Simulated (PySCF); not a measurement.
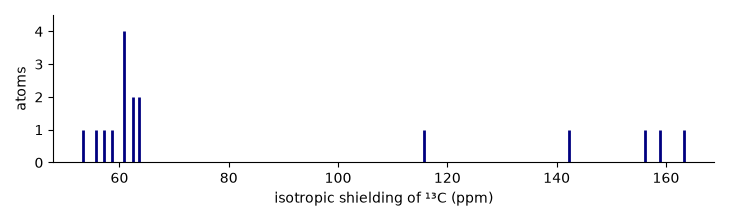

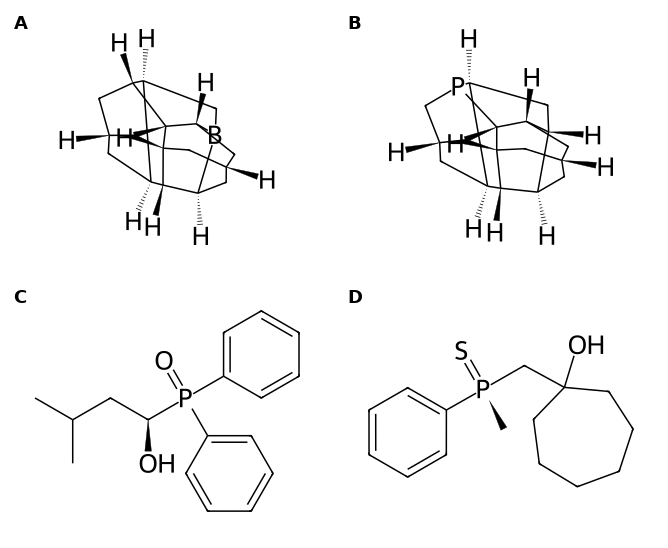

The sticks are computed shieldings of one of the molecules, for one fixed geometry (GFN2-xTB) with near-equal lines merged to their mean. Low shielding means a high chemical shift. Method: GIAO KT3/pcSseg-1 NMR shielding, non-relativistic, gas phase (PySCF 2.14.0).

Question: Match the spectrum to a structure.

Answer: C, `CC(C)C[C@H](O)P(=O)(c1ccccc1)c1ccccc1`. Its 17 C atoms give lines at 53.4, 55.7, 57.2, 58.7, 60.7 (4 atoms), 62.5 (2 atoms), 63.5 (2 atoms), 115.7, 142.2, 156.2, 159.0, 163.3 ppm.

The geometry is semi-empirical. Around B, P such bond lengths and angles can be off by a tenth of an ångström or more and by several degrees, and values that hang on the shape move with them.

Run times: 4 timed runs behind this (KT3/pcSseg-1 NMR shielding; inputs of 41 atoms) took 62 to 77 s of wall time each, on one thread of Arm Neoverse V1 or Intel Xeon Platinum 8488C. The hosts were shared with other jobs.
